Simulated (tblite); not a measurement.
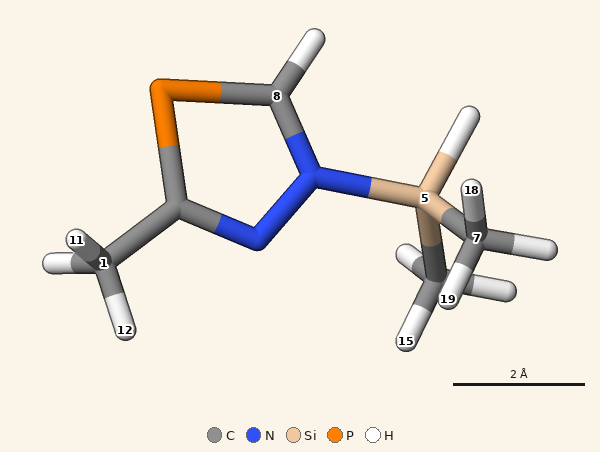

The structure as given in the input (stick view, seen at a tilt; atoms are numbered from 1 in the order of the input).

C₅H₁₁N₂PSi: geometry relaxation

System: C₅H₁₁N₂PSi.
Method: GFN2-xTB geometry optimisation, gas phase (tblite 0.8.0).

**Output**
```
step      E/eV     max force
  0    -718.02353    4.332
  1    -718.39580    1.830
  2    -718.46462    0.868
  3    -718.47829    0.300
  4    -718.48605    0.287
  5    -718.49673    0.376
  6    -718.50690    0.318
  7    -718.51535    0.182
  8    -718.51989    0.153
  9    -718.52315    0.187
 10    -718.52620    0.181
 11    -718.52871    0.106
 12    -718.53044    0.087
 13    -718.53167    0.082
 14    -718.53277    0.098
 15    -718.53388    0.076
 16    -718.53502    0.077
 17    -718.53628    0.090
 18    -718.53759    0.094
 19    -718.53876    0.086
 20    -718.53972    0.076
 21    -718.54071    0.074
 22    -718.54201    0.079
 23    -718.54399    0.126
 24    -718.54683    0.148
 25    -718.55025    0.138
 26    -718.55339    0.134
 27    -718.55548    0.119
 28    -718.55676    0.076
 29    -718.55794    0.080
 30    -718.55931    0.103
 31    -718.56072    0.116
 32    -718.56185    0.098
 33    -718.56261    0.053
 34    -718.56324    0.053
 35    -718.56388    0.064
 36    -718.56445    0.071
 37    -718.56483    0.040
 38    -718.56505    0.038
 39    -718.56519    0.032
 40    -718.56529    0.036
 41    -718.56536    0.024
 42    -718.56540    0.012
 43    -718.56543    0.014
 44    -718.56546    0.019
 45    -718.56548    0.018
 46    -718.56551    0.013
 47    -718.56554    0.011
 48    -718.56556    0.012
 49    -718.56559    0.014
 50    -718.56563    0.017
 51    -718.56569    0.021
 52    -718.56575    0.023
 53    -718.56583    0.018
 54    -718.56591    0.020
 55    -718.56602    0.035
 56    -718.56616    0.040
 57    -718.56629    0.029
 58    -718.56640    0.029
 59    -718.56649    0.024
 60    -718.56660    0.029
 61    -718.56672    0.031
 62    -718.56681    0.020
 63    -718.56686    0.015
 64    -718.56690    0.016
 65    -718.56694    0.024
 66    -718.56699    0.024
 67    -718.56705    0.017
 68    -718.56711    0.020
 69    -718.56720    0.028
 70    -718.56731    0.034
 71    -718.56740    0.027
 72    -718.56744    0.013
 73    -718.56747    0.009
```

**Trajectory as extended XYZ (Å, eV, eV/Å), 5 of the 74 frames kept, from step=0 to step=73**
```
20
Properties=species:S:1:pos:R:3:forces:R:3 step=0 energy=-718.02353
C     3.4685    0.6611   -0.2336   -0.3630   0.5200   0.3280
C     2.2208   -0.1142   -0.4982   -0.5640  -0.3190   0.1500
N     1.0503    0.2969   -0.0055    0.9950  -1.8750  -1.5610
N     0.0771   -0.5770   -0.3868    0.5550  -0.7650  -0.3910
Si   -1.6201   -0.3312    0.1021   -0.0990  -0.5950  -0.8000
C    -2.2664    1.2562   -0.6320   -0.0140   0.9700  -0.2130
C    -1.7826   -0.3352    1.9420    0.1030  -0.1400   1.4160
C     0.4941   -1.6529   -1.1148    2.3330   0.2980  -0.2910
P     2.2916   -1.6897   -1.4698   -3.4400   1.9410   1.7780
H     3.9108    0.9894   -1.1692    0.1100  -0.0790  -0.0990
H     4.1891    0.0639    0.3178    0.0570  -0.1130  -0.0690
H     3.2437    1.5563    0.3630   -0.0260  -0.2540  -0.1400
H    -2.4474   -1.4485   -0.4364    0.4140   0.0940  -0.0130
H    -2.1773    1.2494   -1.7234   -0.1240   0.1210   0.2920
H    -1.7018    2.1263   -0.2535   -0.2730  -0.3590  -0.2480
H    -3.3168    1.4068   -0.3585    0.3290  -0.0280  -0.1900
H    -2.8274   -0.2115    2.2486    0.3230  -0.0410  -0.0880
H    -1.4240   -1.2873    2.3668   -0.1460   0.4590  -0.0620
H    -1.2067    0.4777    2.4029   -0.1570  -0.2990  -0.0750
H    -0.1805   -2.4259   -1.4647   -0.0140   0.4620   0.2740
20
Properties=species:S:1:pos:R:3:forces:R:3 step=18 energy=-718.53759
C     3.4042    0.6772   -0.2141    0.0190   0.0200   0.0180
C     2.1853   -0.1334   -0.4856    0.0050   0.0250  -0.0610
N     1.0142    0.2339   -0.0495   -0.0300  -0.0850   0.0230
N     0.0654   -0.6347   -0.4038   -0.0520  -0.0180  -0.0570
Si   -1.6145   -0.3388    0.0900    0.0300   0.0000  -0.0120
C    -2.2348    1.2918   -0.6481    0.0100  -0.0030  -0.0200
C    -1.7454   -0.3358    1.9797    0.0200  -0.0090  -0.0090
C     0.5100   -1.6791   -1.1371   -0.0620   0.0050   0.0430
P     2.1943   -1.6466   -1.4280    0.0320   0.0050   0.0110
H     3.8592    0.9938   -1.1530   -0.0040   0.0030   0.0290
H     4.1338    0.0745    0.3262    0.0160   0.0280   0.0020
H     3.1506    1.5526    0.3773   -0.0230   0.0120   0.0090
H    -2.2845   -1.5005   -0.5056   -0.0880  -0.0330  -0.0030
H    -2.1624    1.2915   -1.7305    0.0230   0.0150  -0.0500
H    -1.6699    2.1415   -0.2787    0.0450   0.0100   0.0120
H    -3.2770    1.4503   -0.3904   -0.0120   0.0030   0.0170
H    -2.7782   -0.2054    2.2859   -0.0150   0.0090   0.0050
H    -1.3920   -1.2696    2.4034    0.0320  -0.0390   0.0350
H    -1.1653    0.4682    2.4206    0.0410   0.0260  -0.0030
H    -0.1981   -2.4204   -1.4617    0.0110   0.0250   0.0110
20
Properties=species:S:1:pos:R:3:forces:R:3 step=36 energy=-718.56445
C     3.2699    0.7252   -0.1599    0.0130  -0.0080   0.0010
C     2.1082   -0.1501   -0.4811   -0.0070   0.0190  -0.0130
N     0.9169    0.1690   -0.0614   -0.0270  -0.0030  -0.0060
N     0.0023   -0.7197   -0.4454   -0.0060  -0.0210   0.0040
Si   -1.6591   -0.3764    0.0739    0.0690  -0.0120  -0.0110
C    -2.1334    1.2984   -0.6724    0.0020  -0.0100   0.0090
C    -1.6414   -0.3370    1.9675   -0.0040   0.0070  -0.0060
C     0.4883   -1.7447   -1.1709   -0.0500   0.0120   0.0010
P     2.1799   -1.6558   -1.4319    0.0010   0.0160   0.0200
H     3.7385    1.0834   -1.0761   -0.0040   0.0030   0.0120
H     4.0168    0.1681    0.4041    0.0110   0.0060   0.0050
H     2.9303    1.5737    0.4297    0.0210  -0.0020  -0.0100
H    -2.4323   -1.4943   -0.4759   -0.0250  -0.0360  -0.0160
H    -2.0396    1.2998   -1.7543   -0.0010  -0.0060  -0.0060
H    -1.4860    2.0792   -0.2844    0.0040   0.0310  -0.0110
H    -3.1576    1.5576   -0.4268   -0.0160   0.0220   0.0040
H    -2.6368   -0.1694    2.3638   -0.0270   0.0140   0.0180
H    -1.2687   -1.2657    2.3887    0.0050  -0.0190  -0.0060
H    -1.0001    0.4649    2.3208    0.0170   0.0110   0.0260
H    -0.2012   -2.4956   -1.5110    0.0220  -0.0240  -0.0170
20
Properties=species:S:1:pos:R:3:forces:R:3 step=55 energy=-718.56602
C     3.2654    0.7293   -0.1558   -0.0110  -0.0010  -0.0030
C     2.1032   -0.1430   -0.4842   -0.0190  -0.0040   0.0160
N     0.9084    0.1699   -0.0689   -0.0080   0.0120   0.0170
N    -0.0014   -0.7252   -0.4512    0.0050   0.0100  -0.0040
Si   -1.6590   -0.3749    0.0768    0.0080  -0.0160  -0.0170
C    -2.1320    1.2995   -0.6762    0.0090   0.0070   0.0020
C    -1.6394   -0.3393    1.9723    0.0030   0.0000  -0.0030
C     0.4911   -1.7476   -1.1753    0.0100  -0.0080   0.0010
P     2.1849   -1.6498   -1.4292   -0.0290  -0.0170  -0.0100
H     3.7366    1.0897   -1.0692    0.0090   0.0060  -0.0030
H     4.0100    0.1693    0.4087    0.0030   0.0040   0.0010
H     2.9263    1.5767    0.4344    0.0120   0.0130   0.0060
H    -2.4408   -1.4933   -0.4689    0.0070   0.0070   0.0020
H    -2.0615    1.2851   -1.7602   -0.0100  -0.0120   0.0020
H    -1.4676    2.0805   -0.3172    0.0150   0.0040   0.0040
H    -3.1468    1.5800   -0.4128   -0.0010  -0.0150   0.0040
H    -2.6292   -0.1459    2.3735   -0.0020   0.0060  -0.0120
H    -1.2932   -1.2823    2.3863   -0.0010   0.0020  -0.0070
H    -0.9746    0.4410    2.3326    0.0070  -0.0040   0.0010
H    -0.1853   -2.5090   -1.5186   -0.0060   0.0040   0.0020
20
Properties=species:S:1:pos:R:3:forces:R:3 step=73 energy=-718.56747
C     3.2632    0.7389   -0.1497   -0.0050  -0.0040   0.0000
C     2.1014   -0.1356   -0.4757   -0.0060  -0.0010  -0.0010
N     0.9057    0.1747   -0.0612   -0.0030   0.0010   0.0020
N    -0.0011   -0.7216   -0.4477    0.0000  -0.0010   0.0020
Si   -1.6610   -0.3793    0.0734    0.0010   0.0000   0.0020
C    -2.1317    1.2941   -0.6821   -0.0020   0.0000   0.0010
C    -1.6388   -0.3472    1.9685    0.0000   0.0000   0.0020
C     0.4931   -1.7429   -1.1715    0.0030   0.0020  -0.0040
P     2.1861   -1.6412   -1.4244   -0.0040  -0.0050   0.0000
H     3.7329    1.0976   -1.0649    0.0050   0.0000   0.0060
H     4.0084    0.1796    0.4147    0.0060   0.0050  -0.0040
H     2.9282    1.5886    0.4403   -0.0030  -0.0020  -0.0030
H    -2.4394   -1.4989   -0.4739    0.0040   0.0060   0.0020
H    -2.1374    1.2525   -1.7678    0.0010   0.0030   0.0020
H    -1.4199    2.0602   -0.3864   -0.0030  -0.0040  -0.0010
H    -3.1181    1.6099   -0.3579    0.0020  -0.0020   0.0040
H    -2.6107   -0.0790    2.3702    0.0000   0.0020  -0.0050
H    -1.3661   -1.3154    2.3793   -0.0010   0.0020   0.0010
H    -0.9148    0.3780    2.3300   -0.0010   0.0000  -0.0040
H    -0.1850   -2.5023   -1.5161    0.0070  -0.0020  -0.0020
```

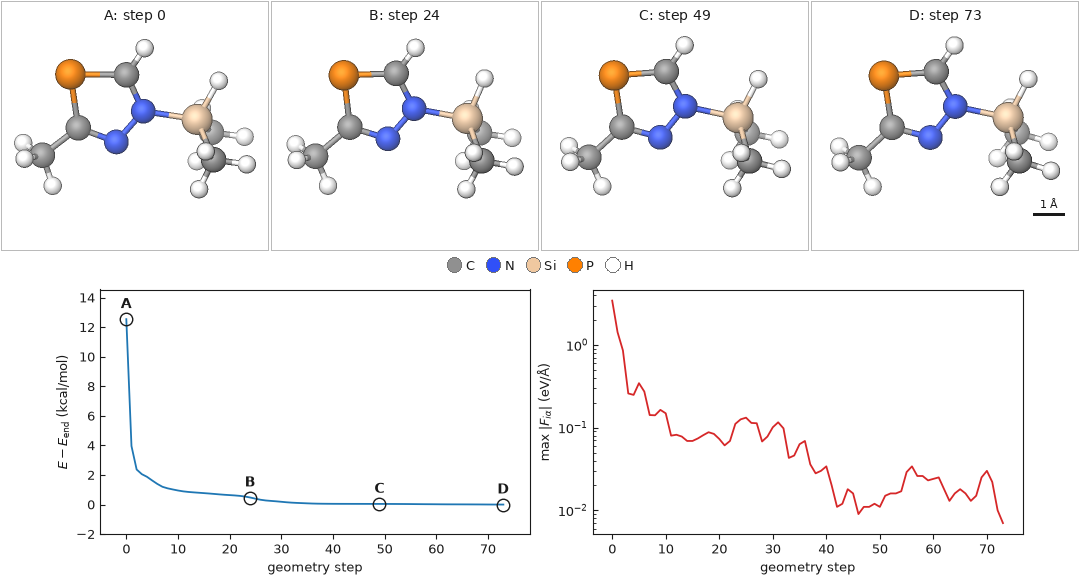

Frames of the relaxation (ball-and-stick view, seen at a tilt) above the curves, on which the letters mark them (steps are counted from 0).

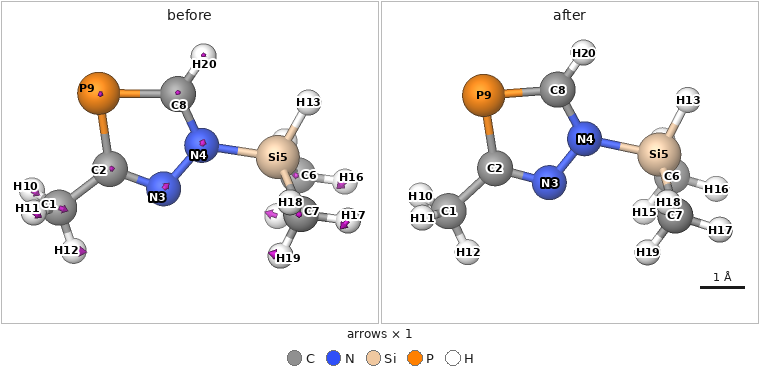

Before (left) and after (right) the relaxation, at one scale (ball-and-stick view, seen at a tilt). The pink arrows give the displacements, at true length. After 73 geometry steps the energy has fallen by 12.5 kcal/mol. Largest force component: 3.4 eV/Å at the start, 0.007 eV/Å at the end. The atom that moves furthest after the best rigid fit is H12 (0.33 Å). By element the largest moves are H 0.33 Å, C 0.23 Å, N 0.20 Å, P 0.13 Å, Si 0.07 Å. Among the contacts that change: C8–P9 1.833 → 1.715 Å, C2–P9 1.852 → 1.782 Å, Si5–C7 1.847 → 1.896 Å, C2–N3 1.335 → 1.303 Å. Among the angles that change: Si5–N4–C8 123.1° → 130.4°, N3–N4–Si5 121.0° → 115.0°, P9–C8–H20 122.2° → 128.1°. (Atoms are counted from 1 in the order of the input.)

The run was set up as follows.

**Input**
```
{"job": {"kind": "relax", "xc": "GFN2-xTB", "basis": "xTB"}, "charge": 0, "multiplicity": 1}
C      3.468500     0.661100    -0.233600
C      2.220800    -0.114200    -0.498200
N      1.050300     0.296900    -0.005500
N      0.077100    -0.577000    -0.386800
Si    -1.620100    -0.331200     0.102100
C     -2.266400     1.256200    -0.632000
C     -1.782600    -0.335200     1.942000
C      0.494100    -1.652900    -1.114800
P      2.291600    -1.689700    -1.469800
H      3.910800     0.989400    -1.169200
H      4.189100     0.063900     0.317800
H      3.243700     1.556300     0.363000
H     -2.447400    -1.448500    -0.436400
H     -2.177300     1.249400    -1.723400
H     -1.701800     2.126300    -0.253500
H     -3.316800     1.406800    -0.358500
H     -2.827400    -0.211500     2.248600
H     -1.424000    -1.287300     2.366800
H     -1.206700     0.477700     2.402900
H     -0.180500    -2.425900    -1.464700
```

The first line tells a small driver script what to run in tblite; the rest is the geometry in Å.

Launch command:
```bash
OMP_NUM_THREADS=1 python <driver script> task.json out
```

**Results in brief**

```json
{"quantity": "outcome", "value": "converged"}
{"quantity": "total energy", "value": "−718.5675 eV"}
{"quantity": "hardware", "value": "1 CPU thread, shared host"}
{"quantity": "wall time", "value": "0.65 s"}
{"quantity": "peak memory", "value": "0.18 GiB"}
```

Hardware: one thread of Arm Neoverse V1. The machine was shared with other jobs.
